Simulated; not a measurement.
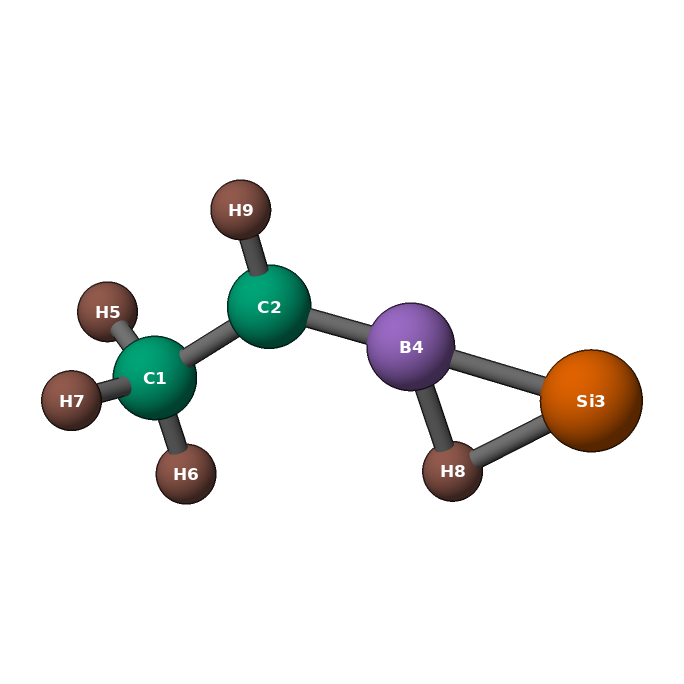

The questions are on Mulliken charges. The geometry was computed by an optimisation with PBE-D4/def2-SVP. No frequency run is at hand to confirm it as a minimum. Level of theory: RKS PBE-D4/def2-SVP.

Q: Which atom carries the highest charge (most positive or least negative)?

A: H9 (0.06 e).

Q: And the lowest?

A: B4 (−0.22 e).

Give the Mulliken charges atom by atom.

```json
{"atom": "C1", "value (e)": "−0.03"}
{"atom": "C2", "value (e)": "0.03"}
{"atom": "Si3", "value (e)": "0.01"}
{"atom": "B4", "value (e)": "−0.22"}
{"atom": "H5", "value (e)": "0.05"}
{"atom": "H6", "value (e)": "0.04"}
{"atom": "H7", "value (e)": "0.05"}
{"atom": "H8", "value (e)": "−0.02"}
{"atom": "H9", "value (e)": "0.06"}
```

Mulliken values depend strongly on the basis set and can even reverse the polarity of a bond.

Run time: the run behind this (9 atoms in its input) took 35 s (wall time) on 2 threads of Arm Neoverse V2. The host was shared, so the time is rough. The program was a development build.
